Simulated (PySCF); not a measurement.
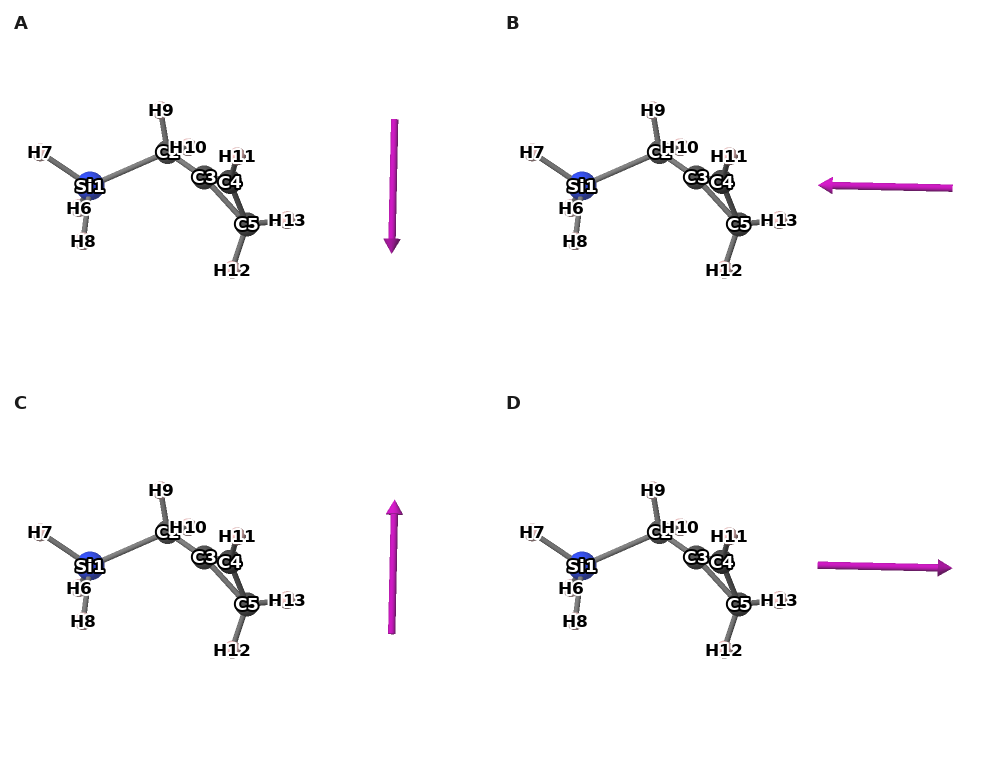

The same molecule four times, each with an arrow. Geometry: a frame of a GFN2-xTB molecular-dynamics simulation, not a minimum. Properties computed with PBE0/def2-SVPD, gas phase (PySCF 2.14.0).

### Which arrow points along the dipole moment, from the negative to the positive end?

C. The dipole moment is 1.44 D; it points from the side of H12 to the side of H9 (the outermost atoms at the two ends).

Cost: the TDDFT PBE0/def2-SVPD run behind this (13 atoms in its input) took 37 s (wall time) on one thread (processor not recorded).
